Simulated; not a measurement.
# Where N sits on Hf(0001)

N atoms on one face of a Hf(0001) slab of four planes, one for every four atoms of the outermost plane. The atoms were relaxed with PBE. Deeper planes are drawn paler.

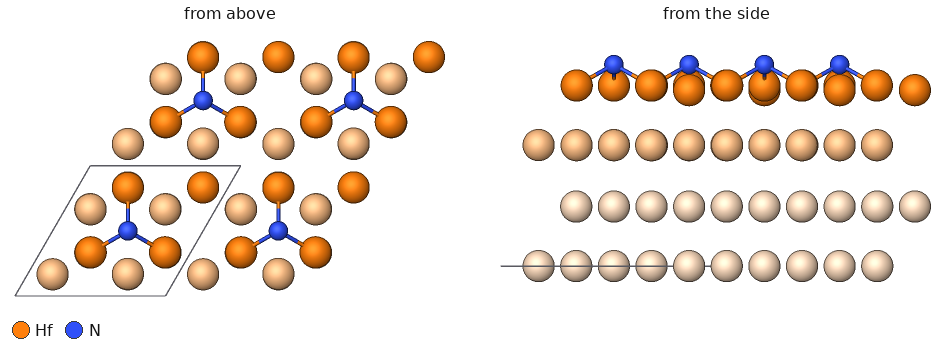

Each N sits in a hollow between three atoms, 0.94 Å above the outermost plane of Hf, with N–Hf distances of 2.03 Å. No atom of the second plane lies below it, which makes it the fcc hollow. Whether another site would be lower in energy isn't told by this run.

Cost of the run (relaxation of atoms and DOS, PBE, Hf16N, 17 atoms, k-mesh 6×6×1, cutoff 420 eV): 8.8 min of wall time on 4 threads of Arm Neoverse V1, shared host.
